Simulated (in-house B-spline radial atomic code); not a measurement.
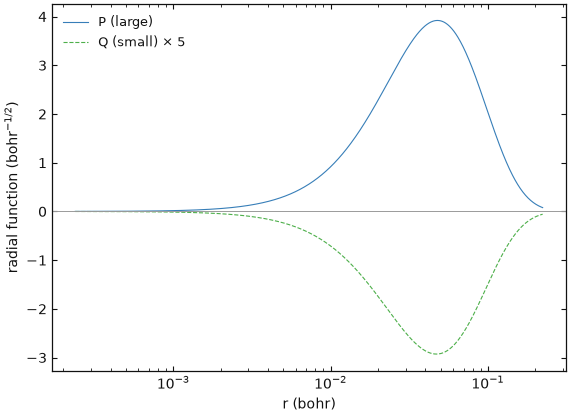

Po⁷⁴⁺ (Z = 84, 10 electrons); electrons: [Ne]. Method: Dirac-Coulomb OLYP, spherical fractional occupations, Fermi nucleus, basis-set limit; computed with an in-house B-spline radial code.

The plot shows the large and small radial components of one occupied spinor.

**Which spinor (n, l, j) is it?**

It is 2p3/2. The spinor has κ = −2: the large component has l = 1 and 0 radial nodes, the small one has l = 2. The small component carries 2.2 % of the norm; ⟨r⟩ = 0.0608 bohr and the eigenvalue is −20.53 keV. The nodes of P give n − l − 1 and its extent picks the shell; Q has as many nodes as P for κ < 0 and one more for κ > 0.

Time and hardware: the calculation behind this took 0.27 s of wall time on one thread (processor not recorded).
